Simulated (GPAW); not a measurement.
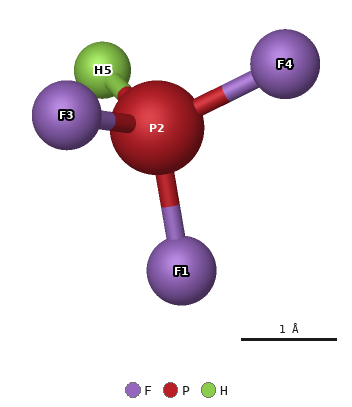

*The input geometry (ball-and-stick view, seen at a tilt; atoms are numbered from 1 in the order of the input).*

Bond lengths as drawn: F–P 1.55 Å and H–P 1.42 Å.

Frequency calculation, with input and output: PHF3 (charge +1)

PHF3, charge +1, SMILES F[PH+](F)F, computed with RPBE/dzp, RKS, dispersion TS, scalar-relativistic datasets (GPAW 26.7.0).

The geometry was optimised with RPBE/lcao.

**Input (run.py)**
```python
from ase.calculators.vdwcorrection import vdWTkatchenko09prl
from ase.io import read
from ase.thermochemistry import IdealGasThermo
from ase.vibrations import Vibrations
from gpaw import GPAW
from gpaw.analyse.hirshfeld import HirshfeldPartitioning
from gpaw.analyse.vdwradii import vdWradii
from gpaw.mpi import world

# Geometry
molecule = read('relaxed.xyz')

# GPAW settings
calc = GPAW(mode='lcao',
            symmetry='off',
            basis='dzp',
            xc='RPBE',
            charge=1,
            legacy_gpaw=True,
            maxiter=100,
            h=0.22,
            convergence={'density': 1e-05},
            txt='mol.txt')
molecule.calc = vdWTkatchenko09prl(HirshfeldPartitioning(calc), vdWradii(molecule.get_chemical_symbols(), 'PBE', world=world))

energy = molecule.get_potential_energy()
vib = Vibrations(molecule, delta=0.01, nfree=4)
vib.run()
vib.summary()
freqs = vib.get_frequencies()
zpe = vib.get_zero_point_energy()

thermo = IdealGasThermo(vib_energies=vib.get_energies(), potentialenergy=energy, atoms=molecule, geometry='nonlinear',
                        symmetrynumber=3, spin=0.0, ignore_imag_modes=True)
H = thermo.get_enthalpy(298.15, verbose=False)
S = thermo.get_entropy(298.15, 1000.0, verbose=False)
G = thermo.get_gibbs_energy(temperature=298.15, pressure=1000.0)
```

**File relaxed.xyz**
```
5
Lattice="11.994374 0.0 0.0 0.0 12.440076 0.0 0.0 0.0 12.363827" Properties=species:S:1:pos:R:3:forces:R:3 energy=-10.485083319409734 free_energy=-10.485083319409734 pbc="F F F"
F        5.36821381       6.33454899       7.42754344       0.01050928      -0.01882892       0.00932228
P        6.08810310       6.35536082       6.05930481       0.01738754       0.02011526      -0.00358907
F        6.76647181       4.98064202       5.84905144      -0.01254127       0.03837874      -0.02762865
F        5.02181442       6.55415968       4.95592065       0.00774068       0.01383924      -0.01162218
H        7.05254397       7.40155882       6.02031919       0.01087720      -0.02369832      -0.03753951
```

Hardware: 1 thread of Intel Xeon (Sapphire Rapids), 64 GiB of memory available, shared host.

Command:
```bash
python run.py
```

**The program's output**
```
---------------------
  #    meV     cm^-1
---------------------
  0   12.2      98.7
  1   25.6     206.4
  2   34.1     275.2
  3   36.5     294.2
  4   41.4     333.6
  5   47.1     379.5
  6   55.2     445.2
  7   58.8     474.3
  8   63.9     515.5
  9  102.0     822.9
 10  112.0     903.4
 11  128.1    1032.9
 12  131.7    1062.2
 13  141.9    1144.7
 14  307.3    2478.8
---------------------
Zero-point energy: 0.649 eV
Enthalpy components at T = 298.15 K:
===============================
Enthalpy components at T = 298.15 K:
===============================
E_pot                -10.485 eV
E_ZPE                  0.550 eV
Cv_trans (0->T)        0.039 eV
Cv_rot (0->T)          0.039 eV
Cv_vib (0->T)          0.025 eV
-------------------------------
U                     -9.832 eV
===============================
(C_v -> C_p)           0.026 eV
-------------------------------
H                     -9.806 eV
===============================

Entropy components at T = 298.15 K and P = 1000.0 Pa:
=================================================
{"":15s}{"S":13s}     {"T*S:13s}
S_trans (1 bar)    0.0017084 eV/K        0.509 eV
S_rot              0.0009790 eV/K        0.292 eV
S_elec             0.0000000 eV/K        0.000 eV
S_vib              0.0001167 eV/K        0.035 eV
S (1 bar -> P)     0.0003968 eV/K        0.118 eV
-------------------------------------------------
S                  0.0032009 eV/K        0.954 eV
=================================================

Free energy components at T = 298.15 K and P = 1000.0 Pa:
=======================
    H         -9.806 eV
 -T*S         -0.954 eV
-----------------------
    G        -10.761 eV
=======================
```

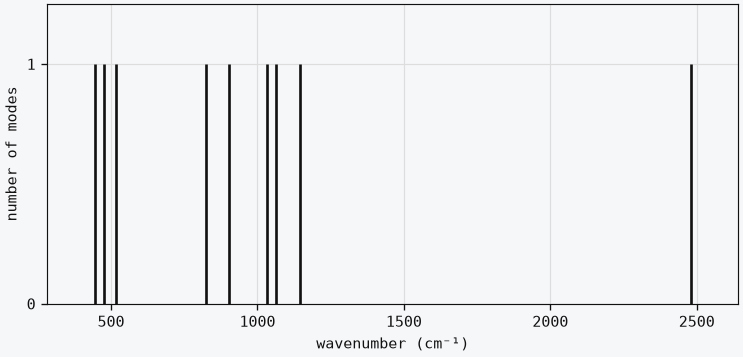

*Harmonic vibrational wavenumbers from the force constants; neighbouring modes closer than 9 cm⁻¹ are counted in one stick.*

9 modes from 445 to 2479 cm⁻¹, none imaginary.

**Results in brief**

- outcome: converged
- energy relative to the program's reference atoms: −10.4851 eV
- basis functions: 57
- zero-point energy: 0.020230 hartree
- wavenumbers, lowest and highest: 445 and 2479 cm⁻¹
- wall time: 6.5 min
- peak memory: 0.5 GiB

**Remarks**

On so coarse a grid the energy depends on the position of the molecule, which gives spurious forces.
